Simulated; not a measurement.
# LiH (001) on Al(100): work function and capacitance

How does LiH (001) on Al(100) act as a gate dielectric or work-function layer?

Program: an electronic-structure code. Level of theory: plane-wave DFT, PBE-D3(BJ), built-in PAW (set soft_1); PAW set soft_1, in the first sound run; inputs show where later runs differ. Results are calculated unless marked as measured.

## (1) The starting structure

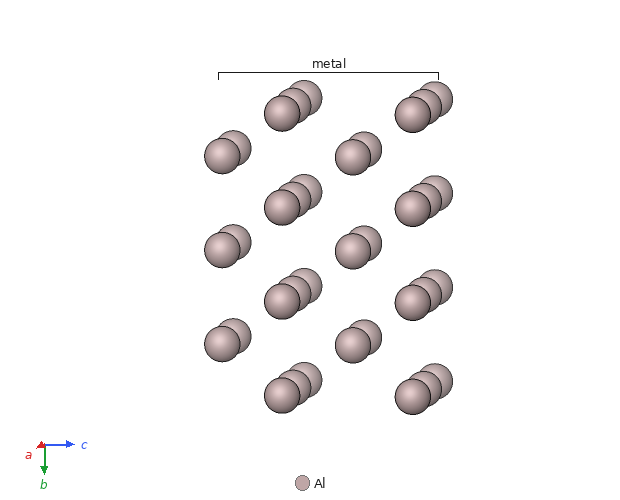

The starting structure, seen from the side, with the c axis across the page (aluminium light grey). 2×3×1 cells are drawn. Some periodic images of atoms are drawn too.

The cell holds 4 atoms: 4 Al. Its edges and angles: a = 2.885 Å, b = 2.885 Å, c = 24.039 Å, α = 90.0°, β = 90.0°, γ = 90.0°. Vacuum lies along c.

## (2) The bare metal

The metal alone, strained to the film's lattice, gives the work function from which the change is counted. The dipole correction removes the false field that a one-sided slab makes across the periodic vacuum, so each face gets a flat vacuum level of its own.

input.yaml reads:

```yaml
crystal:
  lattice:
    - [2.88499567, 0.0, 0.0]
    - [0.0, 2.88499567, 0.0]
    - [0.0, 0.0, 24.0392383477]
  atoms:
    - { symbol: Al, position: [0.5, 0.5, 0.3743879016] }
    - { symbol: Al, position: [0.0, 0.0, 0.4581293005] }
    - { symbol: Al, position: [0.5, 0.5, 0.5418706995] }
    - { symbol: Al, position: [0.0, 0.0, 0.6256120984] }
kpoints:
  mp_grid: { grid: [12, 12, 1] }
hamiltonian:
  xc: pbe
  dispersion: d3bj
  pseudopotentials: { kind: paw, paw: { folder: soft_1 } }
scf:
  occupations: { method: fermi_dirac, width: 0.1 }
  convergence: { dr2_threshold: 1.0e-09 }
efield:
  axis: 3
  dipole_correction: true
  ramp_position: 0.97
  ramp_width: 0.06
relax:
  f_tol: 0.01
  max_steps: 90
  constraints: [{ sites: [0, 1] }]
output:
  write_potential: true
  write_density: true
  volumetric_format: npy
```

The run is started by

```
dft run input.yaml --threads 2 --pin off --max-ram 3072MiB --backend cpu --events-out ev --progress --plain --runs-dir out
```

Numbers of over 12 decimals in the logs are rounded to 6 here.

The program printed:

```text
Engine: dft, aarch64-unknown-linux-gnu
Pseudopotentials: kind: paw
Pseudopotential: Al, paw, valence charge 3, recommended cutoff 420 eV (normal), soft_1/Al.paw
Functional definition: PBE
  parameter kappa = 0.804
  parameter beta = 0.066725
  exchange = pbe_x(kappa = kappa, mu = beta*pi^2/3)
  correlation = pbe_c(beta = beta)
Crystal: 4 atoms, lattice volume = 200.083 Å³
Basis set: ecut = 420 eV, 3901 PW (Γ), exchange–correlation on 40×40×324 points (8 copies of the dense FFT grid, shifted against one another)
Bands: 10, of which v1, the nominal top of the filled ones, is band 6 counted from 1 (5 counted from 0)
Symmetry: 8 space group operations
k-points: 28 of 144
Non-local potential: Al, projectors of the file, l = 0: 2, l = 1: 2, l = 2: 1
PAW form: soft (Blöchl's): semilocal exchange-correlation on the pseudo side does not see the compensation charge
PAW one-centre angular grid: Al, 110 points (default); XC on 64 Gauss nodes
Initial density: superposition of atomic densities (neutral atoms: chi_scale 0, normalization atom)
Initial wavefunctions: pseudopotential atomic-orbital guess
Functional: x = pbe(κ = 0.804, μ = 0.219515), c = pbe(β = 0.066725)
SCF iter   1: F=—  HF=-2150.600466 eV  |F-HF|=—  |Δ(HF+E_count)|=         —  Δρ=1.58e-2  dr2=4.20e0  ethr=3.10e-3  p=0.000 e·Å  D=5.47e-14 V/Å  ΔV_dip=-0.00 eV  dr2_dipole=5.78e-7  V_vac-E_F(+/−)=6.35/6.35 eV  ⟨swp⟩=9.5  Hψ=6043  notcnv=0  defer=6
efield: sawtooth ramp at fractional position 0.9700 (set: `efield.ramp_position`, or a place that a band, a saddle search or an elastic batch's reference lends), width 0.0600; the density the first Hamiltonian is built on has a dipole p = 0.000 e·Å; the dipole correction subtracts the counter field D = 5.47e-14 V/Å, which shifts the + side's vacuum level by -0.00 eV against the − side's; the planar-averaged density in the ramp window peaks in size at 1.3e-8 e/Å³
automatic band count: the SCF goes on with 14 bands, as 10 were too few: the levels above may hold too much charge
preconditioner: auto → LDOS  [metal: Δε(μ)=0.109 eV  Ē_g=8.043 eV  σ=0.100 eV  W_gap=0.26  n_scr=12 (ndim 8)  ℏωp=9.1 eV  f_vac=0.520  D(μ)=1.51/eV (n_scr^D=8)  β→1.0]
SCF iter   2: F=—  HF=-2150.024474 eV  |F-HF|=—  |Δ(HF+E_count)|=   5.76e-1  Δρ=7.25e-3  dr2=6.25e-1  ethr=3.10e-3  p=-0.000 e·Å  D=-3.36e-5 V/Å  ΔV_dip=0.00 eV  dr2_dipole=2.78e-7  V_vac-E_F(+/−)=3.98/3.98 eV  ⟨swp⟩=3.2  Hψ=948  notcnv=0  defer=30
SCF iter   3: F=—  HF=-2149.990571 eV  |F-HF|=—  |Δ(HF+E_count)|=   3.39e-2  Δρ=1.09e-3  dr2=1.55e-2  ethr=3.10e-3  p=-0.000 e·Å  D=-1.05e-5 V/Å  ΔV_dip=0.00 eV  dr2_dipole=5.13e-8  V_vac-E_F(+/−)=4.51/4.51 eV  ⟨swp⟩=2.6  Hψ=696  notcnv=0  defer=31
SCF iter   4: F=—  HF=-2149.989498 eV  |F-HF|=—  |Δ(HF+E_count)|=   1.07e-3  Δρ=2.16e-4  dr2=1.55e-4  ethr=1.29e-4  p=-0.000 e·Å  D=-9.31e-7 V/Å  ΔV_dip=0.00 eV  dr2_dipole=2.69e-9  V_vac-E_F(+/−)=4.33/4.33 eV  ⟨swp⟩=2.4  Hψ=639  notcnv=0  defer=30
SCF iter   5: F=—  HF=-2149.989571 eV  |F-HF|=—  |Δ(HF+E_count)|=   7.28e-5  Δρ=3.79e-5  dr2=5.52e-6  ethr=1.29e-6  p=0.000 e·Å  D=2.34e-7 V/Å  ΔV_dip=-0.00 eV  dr2_dipole=2.20e-9  V_vac-E_F(+/−)=4.31/4.31 eV  ⟨swp⟩=2.4  Hψ=634  notcnv=0  defer=30
SCF iter   6: F=—  HF=-2149.989582 eV  |F-HF|=—  |Δ(HF+E_count)|=   1.12e-5  Δρ=7.13e-6  dr2=3.82e-7  ethr=4.60e-8  p=-0.000 e·Å  D=-6.10e-7 V/Å  ΔV_dip=0.00 eV  dr2_dipole=7.37e-10  V_vac-E_F(+/−)=4.30/4.30 eV  ⟨swp⟩=2.4  Hψ=532  notcnv=0  defer=30
SCF iter   7: F=—  HF=-2149.989582 eV  |F-HF|=—  |Δ(HF+E_count)|=   1.06e-7  Δρ=1.63e-6  dr2=3.28e-8  ethr=3.18e-9  p=0.000 e·Å  D=5.06e-7 V/Å  ΔV_dip=-0.00 eV  dr2_dipole=5.69e-10  V_vac-E_F(+/−)=4.30/4.30 eV  ⟨swp⟩=2.3  Hψ=545  notcnv=0  defer=30
SCF iter   8: F=—  HF=-2149.989582 eV  |F-HF|=—  |Δ(HF+E_count)|=   3.03e-8  Δρ=3.88e-7  dr2=2.33e-9  ethr=2.74e-10  p=-0.000 e·Å  D=-4.26e-7 V/Å  ΔV_dip=0.00 eV  dr2_dipole=3.11e-10  V_vac-E_F(+/−)=4.30/4.30 eV  ⟨swp⟩=1.8  Hψ=456  notcnv=0  defer=30
SCF iter   9: F=-2149.989582 eV  HF=-2149.989582 eV  |F-HF|=8.53e-10  |Δ(HF+E_count)|=   1.73e-9  Δρ=1.39e-7  dr2=8.61e-11  ethr=8.33e-12  p=0.000 e·Å  D=4.07e-8 V/Å  ΔV_dip=-0.00 eV  dr2_dipole=8.71e-12  V_vac-E_F(+/−)=4.30/4.30 eV  ⟨swp⟩=8.0  Hψ=1711  notcnv=0
SCF 1 converged in 9 iterations: F = -2149.989582 eV  dr2 = 8.61e-11
  greatest PAW one-centre occupation: 0.477 electrons in one spin orbital (limit 2), on the Al atom at site 0 (counted from 0), in its partial waves of l = 0
relax step   1: F+E_penalty+E_count = -2149.98958240 eV  Δ(F+E_penalty+E_count) = +0.000e0 eV  max|allowed force component| = 1.519e-1 eV/Å  Δτ_max = 0.0000 Å  (9 SCF iters, accepted)
Bands: 14, of which v1, the nominal top of the filled ones, is band 6 counted from 1 (5 counted from 0)
Initial density: handed on by an earlier stage of this run
Initial wavefunctions: those handed on with the density
iter 1 solved again at ethr=4.17e-4 eV; its pass at ethr=3.10e-3 eV (dr2=5.00e-2 eV) is discarded
SCF iter   1: F=—  HF=-2149.999749 eV  |F-HF|=—  |Δ(HF+E_count)|=         —  Δρ=1.59e-3  dr2=5.10e-2  ethr=4.17e-4  p=0.000 e·Å  D=3.65e-8 V/Å  ΔV_dip=-0.00 eV  dr2_dipole=5.23e-3  V_vac-E_F(+/−)=4.32/4.32 eV  ⟨swp⟩=1.5  Hψ=2255  notcnv=0  defer=26
efield: sawtooth ramp at fractional position 0.9700 (set: `efield.ramp_position`, or a place that a band, a saddle search or an elastic batch's reference lends), width 0.0600; the density the first Hamiltonian is built on has a dipole p = 0.000 e·Å; the dipole correction subtracts the counter field D = 3.65e-8 V/Å, which shifts the + side's vacuum level by -0.00 eV against the − side's; the planar-averaged density in the ramp window peaks in size at 5.5e-8 e/Å³
preconditioner: auto → LDOS  [metal: Δε(μ)=0.240 eV  Ē_g=7.767 eV  σ=0.100 eV  W_gap=0.45  n_scr=12 (ndim 8)  ℏωp=9.1 eV  f_vac=0.543  D(μ)=1.53/eV (n_scr^D=8)  β→1.0]
SCF iter   2: F=—  HF=-2149.994220 eV  |F-HF|=—  |Δ(HF+E_count)|=   5.53e-3  Δρ=4.05e-4  dr2=1.05e-3  ethr=4.17e-4  p=0.001 e·Å  D=4.70e-4 V/Å  ΔV_dip=-0.01 eV  dr2_dipole=9.92e-6  V_vac-E_F(+/−)=4.29/4.31 eV  ⟨swp⟩=2.2  Hψ=469  notcnv=0  defer=26
SCF iter   3: F=—  HF=-2149.994174 eV  |F-HF|=—  |Δ(HF+E_count)|=   4.65e-5  Δρ=1.09e-4  dr2=1.50e-4  ethr=8.76e-6  p=-0.000 e·Å  D=-9.62e-5 V/Å  ΔV_dip=0.00 eV  dr2_dipole=6.53e-6  V_vac-E_F(+/−)=4.31/4.30 eV  ⟨swp⟩=2.3  Hψ=603  notcnv=0  defer=26
SCF iter   4: F=—  HF=-2149.994165 eV  |F-HF|=—  |Δ(HF+E_count)|=   9.08e-6  Δρ=2.56e-5  dr2=6.59e-6  ethr=1.25e-6  p=-0.000 e·Å  D=-7.20e-6 V/Å  ΔV_dip=0.00 eV  dr2_dipole=7.32e-7  V_vac-E_F(+/−)=4.31/4.31 eV  ⟨swp⟩=1.9  Hψ=458  notcnv=0  defer=26
SCF iter   5: F=—  HF=-2149.994168 eV  |F-HF|=—  |Δ(HF+E_count)|=   3.07e-6  Δρ=8.06e-6  dr2=3.45e-7  ethr=5.49e-8  p=-0.000 e·Å  D=-6.04e-5 V/Å  ΔV_dip=0.00 eV  dr2_dipole=4.59e-8  V_vac-E_F(+/−)=4.31/4.31 eV  ⟨swp⟩=2.4  Hψ=512  notcnv=0  defer=26
SCF iter   6: F=—  HF=-2149.994169 eV  |F-HF|=—  |Δ(HF+E_count)|=   4.95e-7  Δρ=2.50e-6  dr2=2.60e-8  ethr=2.88e-9  p=-0.000 e·Å  D=-8.05e-5 V/Å  ΔV_dip=0.00 eV  dr2_dipole=5.37e-10  V_vac-E_F(+/−)=4.31/4.31 eV  ⟨swp⟩=2.4  Hψ=548  notcnv=0  defer=26
SCF iter   7: F=—  HF=-2149.994169 eV  |F-HF|=—  |Δ(HF+E_count)|=   3.45e-8  Δρ=5.72e-7  dr2=1.54e-9  ethr=2.16e-10  p=-0.000 e·Å  D=-8.67e-5 V/Å  ΔV_dip=0.00 eV  dr2_dipole=2.82e-11  V_vac-E_F(+/−)=4.31/4.31 eV  ⟨swp⟩=2.6  Hψ=545  notcnv=0  defer=26
SCF iter   8: F=-2149.994169 eV  HF=-2149.994169 eV  |F-HF|=5.09e-10  |Δ(HF+E_count)|=   7.11e-9  Δρ=9.71e-8  dr2=1.71e-11  ethr=8.33e-12  p=-0.000 e·Å  D=-8.80e-5 V/Å  ΔV_dip=0.00 eV  dr2_dipole=2.77e-13  V_vac-E_F(+/−)=4.31/4.31 eV  ⟨swp⟩=8.0  Hψ=1754  notcnv=0
SCF 2 converged in 8 iterations: F = -2149.994169 eV  dr2 = 1.71e-11
  greatest PAW one-centre occupation: 0.478 electrons in one spin orbital (limit 2), on the Al atom at site 0 (counted from 0), in its partial waves of l = 0
relax step   2: F+E_penalty+E_count = -2149.99416855 eV  Δ(F+E_penalty+E_count) = -4.586e-3 eV  max|allowed force component| = 5.887e-2 eV/Å  Δτ_max = 0.0913 Å  (8 SCF iters, accepted)
SCF iter   1: F=—  HF=-2149.995532 eV  |F-HF|=—  |Δ(HF+E_count)|=         —  Δρ=4.33e-4  dr2=3.71e-3  ethr=3.26e-4  p=-0.000 e·Å  D=-8.80e-5 V/Å  ΔV_dip=0.00 eV  dr2_dipole=3.06e-4  V_vac-E_F(+/−)=4.31/4.30 eV  ⟨swp⟩=2.5  Hψ=1187  notcnv=0  defer=29
efield: sawtooth ramp at fractional position 0.9700 (set: `efield.ramp_position`, or a place that a band, a saddle search or an elastic batch's reference lends), width 0.0600; the density the first Hamiltonian is built on has a dipole p = -0.000 e·Å; the dipole correction subtracts the counter field D = -8.80e-5 V/Å, which shifts the + side's vacuum level by +0.00 eV against the − side's; the planar-averaged density in the ramp window peaks in size at 6.5e-8 e/Å³
preconditioner: auto → LDOS  [metal: Δε(μ)=0.220 eV  Ē_g=7.736 eV  σ=0.100 eV  W_gap=0.41  n_scr=12 (ndim 8)  ℏωp=9.1 eV  f_vac=0.540  D(μ)=1.59/eV (n_scr^D=8)  β→1.0]
SCF iter   2: F=—  HF=-2149.995120 eV  |F-HF|=—  |Δ(HF+E_count)|=   4.12e-4  Δρ=1.21e-4  dr2=1.67e-4  ethr=3.09e-5  p=-0.000 e·Å  D=-1.73e-4 V/Å  ΔV_dip=0.00 eV  dr2_dipole=2.10e-5  V_vac-E_F(+/−)=4.31/4.31 eV  ⟨swp⟩=1.6  Hψ=669  notcnv=0  defer=29
SCF iter   3: F=—  HF=-2149.995103 eV  |F-HF|=—  |Δ(HF+E_count)|=   1.70e-5  Δρ=3.97e-5  dr2=2.50e-5  ethr=1.39e-6  p=-0.000 e·Å  D=-3.67e-5 V/Å  ΔV_dip=0.00 eV  dr2_dipole=1.96e-6  V_vac-E_F(+/−)=4.31/4.31 eV  ⟨swp⟩=2.1  Hψ=581  notcnv=0  defer=29
SCF iter   4: F=—  HF=-2149.995095 eV  |F-HF|=—  |Δ(HF+E_count)|=   7.67e-6  Δρ=7.95e-6  dr2=6.95e-7  ethr=2.09e-7  p=-0.000 e·Å  D=-6.62e-5 V/Å  ΔV_dip=0.00 eV  dr2_dipole=7.44e-8  V_vac-E_F(+/−)=4.31/4.31 eV  ⟨swp⟩=1.4  Hψ=413  notcnv=0  defer=29
SCF iter   5: F=—  HF=-2149.995095 eV  |F-HF|=—  |Δ(HF+E_count)|=   9.57e-8  Δρ=2.56e-6  dr2=2.27e-8  ethr=5.79e-9  p=-0.000 e·Å  D=-5.14e-5 V/Å  ΔV_dip=0.00 eV  dr2_dipole=1.28e-9  V_vac-E_F(+/−)=4.31/4.31 eV  ⟨swp⟩=2.6  Hψ=554  notcnv=0  defer=29
SCF iter   6: F=—  HF=-2149.995095 eV  |F-HF|=—  |Δ(HF+E_count)|=   3.88e-8  Δρ=8.69e-7  dr2=4.15e-9  ethr=1.89e-10  p=-0.000 e·Å  D=-4.27e-5 V/Å  ΔV_dip=0.00 eV  dr2_dipole=9.65e-11  V_vac-E_F(+/−)=4.31/4.31 eV  ⟨swp⟩=2.8  Hψ=552  notcnv=0  defer=29
SCF iter   7: F=-2149.995095 eV  HF=-2149.995095 eV  |F-HF|=1.19e-9  |Δ(HF+E_count)|=   7.44e-9  Δρ=1.91e-7  dr2=1.65e-10  ethr=8.33e-12  p=-0.000 e·Å  D=-3.97e-5 V/Å  ΔV_dip=0.00 eV  dr2_dipole=1.67e-11  V_vac-E_F(+/−)=4.31/4.31 eV  ⟨swp⟩=8.1  Hψ=1770  notcnv=0
SCF 3 converged in 7 iterations: F = -2149.995095 eV  dr2 = 1.65e-10
relax step   3: F+E_penalty+E_count = -2149.99509513 eV  Δ(F+E_penalty+E_count) = -9.266e-4 eV  max|allowed force component| = 4.169e-3 eV/Å  Δτ_max = 0.0263 Å  (7 SCF iters, accepted)
NSCF: frozen V_eff on 28 k-points
the band table was solved once a step of the walk had ended and its energy, with any forces and stress, was formed, with the checks that follow a solve (4151 applications of the Hamiltonian). They found nothing against the state; the energy, forces and stress were not computed again (output.eigenvalues in the input reference)
WARN: The output density's exchange-correlation potential varies sharply where the density is thin. Do not read a vacuum level from v_tot or v_xc, or from such a field of the output density. On a cell that repeats whose density bears no net charge and no dipole along the vacuum's axis use v_es (v_loc + v_h of the components); under efield.dipole_correction with no amplitude use v_es + v_field, which holds any externa [...]
SCF converged after 7 iterations
Free energy (F): -2149.995095 eV
Harris-Foulkes:  -2149.995095 eV  (|F-HF|=1.19e-9)
Internal energy: -2149.942868 eV  (E = F + TS)
E sigma→0 (E₀):  -2149.968982 eV
Entropy (-TS):   -0.052227 eV (-13.057 meV/atom)
Fermi energy:    -0.197768 eV
Dipole field:    D = -0.000034 V/Å  (p = -0.000038 e·Å, saw-weighted, corrected)
Work function:   Φ+ = 4.3062 eV   Φ− = 4.3054 eV
Levels:          The Fermi level and band energies are counted from a zero that moves with the ramp; work functions are not
--- Per-component energies (eV) ---
  E_band       = -51.322189
  E_kinetic    = 84.741107
  E_local      = -2760.847004  (includes V_loc(G=0)·N_el)
  E_nonlocal   = 40.492341
  E_hartree    = 1355.316232
  E_xc         = -147.629450
  E_vxc        = -112.461863  (∫ρ·V_xc dr)
  E_paw        = -1877.454396  (= ΣΔE_a)
  E_vpaw       = -13.879040  (= ΣTr[D̂ρ^β])
  E_aug_tail   = -0.000008  (compensation charges beyond the density's cutoff)
  E_efield     = 0.000000  (sawtooth field / dipole correction)
  E_vefield    = -0.000013  (∫n·V_field dr)
  E_ewald      = 1156.392659
  E_disp       = -0.954349  (pairwise vdW)
  E_smearing   = -0.052227  (= −TS)
  E_closure    = -0.000000  (closes the sum)
  Σ components = -2149.995095   (vs F -2149.995095, Δ=0.00e0)
--- Forces (eV/Å), atoms counted from 1 ---
  atom   1  Al     0.00000000     0.00000000     0.00660277
  atom   2  Al    -0.00000000     0.00000000    -0.01110687
  atom   3  Al     0.00000000     0.00000000     0.00416874
  atom   4  Al    -0.00000000     0.00000000     0.00033525
  max |Σ_I F_I| component: 1.22e-7 eV/Å
--- Band table (eV; the first three rows and the last of 28) ---
  k-point 0: bands = [... 2 lower, -7.2278, -4.3328, -2.0127, 1.4662, 3.3092, 4.1369, 4.3592, 5.2649, ... 4 higher]
  k-point 1: bands = [... 2 lower, -7.1071, -4.2130, -1.8988, 1.5734, 3.2197, 3.4296, 4.2637, 4.4627, ... 4 higher]
  k-point 2: bands = [... 2 lower, -6.7457, -3.8548, -1.5584, 0.8996, 1.9880, 2.3182, 3.8058, 4.3384, ... 4 higher]
  k-point 27: bands = [... 2 lower, -1.5359, -1.5332, -1.4423, -1.4423, -0.0147, -0.0125, 0.5504, 0.5504, ... 4 higher]
--- Relaxed structure (3 steps of the walk, 3 accepted, 0 SCFs on fresh bases) ---
  F+E_penalty+E_count = -2149.99509513 eV   max|allowed force component| = 4.169e-3 eV/Å
  atoms:
    - { symbol: Al, position: [0.5, 0.5, 0.374388] }
    - { symbol: Al, position: [0.0, 0.0, 0.458129] }
    - { symbol: Al, position: [0.5, 0.5, 0.539296] }
    - { symbol: Al, position: [0, 0.0, 0.622907] }
```

It took 22 s on 2 threads of Arm Neoverse N1, shared host; peak memory 0.37 GiB.

The steps of the relaxation:

```csv
step,energy less that of the first step (eV),largest force component (eV/Å)
1,0.0000,0.1519
2,-0.0046,0.0589
3,-0.0055,0.0042
```

Forces are held to the 8 operations that the run works with; a distortion that breaks them can't arise in this run.

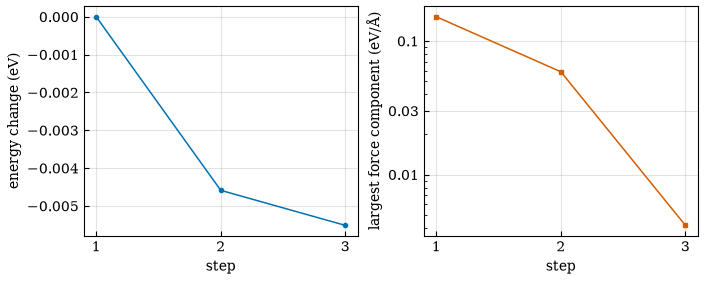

Energy and largest force along the relaxation.

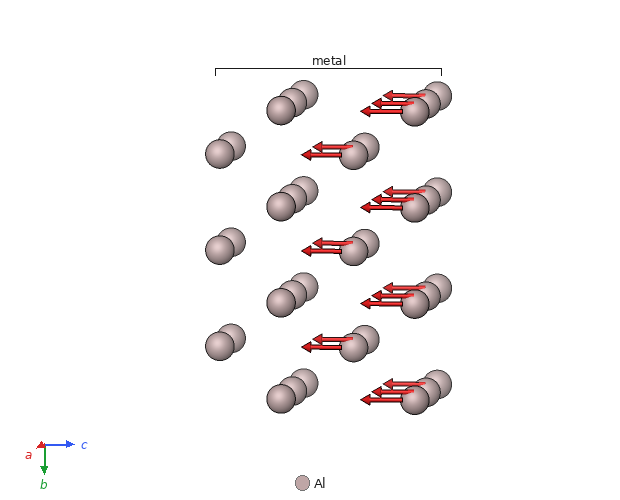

Displacements in the relaxation, exaggerated; the longest in the cell stands for 0.07 Å. 2×3×1 cells are drawn. Some periodic images of atoms are drawn too.

The atoms that moved most (Å):

| atom | dx | dy | dz | length |
| --- | --- | --- | --- | --- |
| Al4 | 0.000 | 0.000 | -0.065 | 0.065 |
| Al3 | 0.000 | 0.000 | -0.062 | 0.062 |

The relaxed structure:

```xyz
4
Lattice="2.8850 0.0000 0.0000 0.0000 2.8850 0.0000 0.0000 0.0000 24.0392" Properties=species:S:1:pos:R:3
Al    1.4425    1.4425    9.0000
Al    0.0000    0.0000   11.0131
Al    1.4425    1.4425   12.9643
Al    0.0000    0.0000   14.9742
```

This step gave:

| Quantity | Value |
| --- | --- |
| energy at zero smearing | -2149.9690 eV |
| work function, upper face | 4.306 eV |
| dipole along the normal | -3.79e-5 e·Å |

Running mean over 2.013 and then 2.04 Å of the planar mean; the ramp of the sawtooth is left out. Electron's electrostatic potential energy less the Fermi level against z:

| z (Å) | electron's electrostatic potential energy less the Fermi level (eV) |
| --- | --- |
| 3 | 4.31 |
| 4 | 4.30 |
| 5 | 4.29 |
| 6 | 4.14 |
| 7 | 2.90 |
| 8 | -0.177 |
| 9 | -3.04 |
| 10 | -4.01 |
| 11 | -4.15 |
| 12 | -4.21 |
| 13 | -4.15 |
| 14 | -4.01 |
| 15 | -3.00 |
| 16 | -0.0852 |
| 17 | 2.95 |
| 18 | 4.15 |
| 19 | 4.29 |
| 20 | 4.31 |
| 21 | 4.31 |

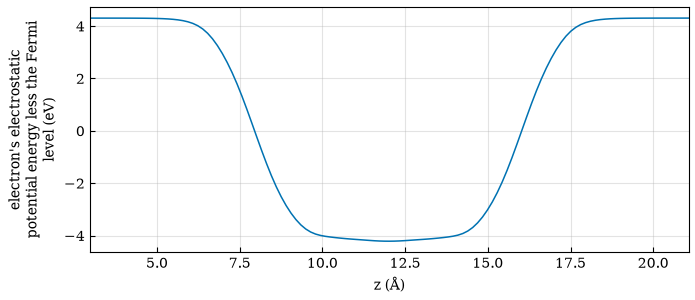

Electron's electrostatic potential energy less the Fermi level against z.

The relaxation took 3 steps and lowered the energy by 0.0055 eV; the largest force on the free atoms ends at 0.0042 eV/Å.

The work function of the upper face is 4.31 eV.

[end of part 1 of 5]

[Logs are printed without paths, hosts, clocks, repeated set-up lines and the standing remarks that a program may print on its own settings, such as how far it seeks lower states.]

[Hosts, paths, dates, database ids (printed as entryN), source tags and the programs' standing remarks are cut or masked in the printed files.]

[Maps of the electrostatic potential energy from the program leave out the sawtooth potential of an applied field or a dipole correction, so their vacuum need not be flat; planar profiles and work functions include it.]
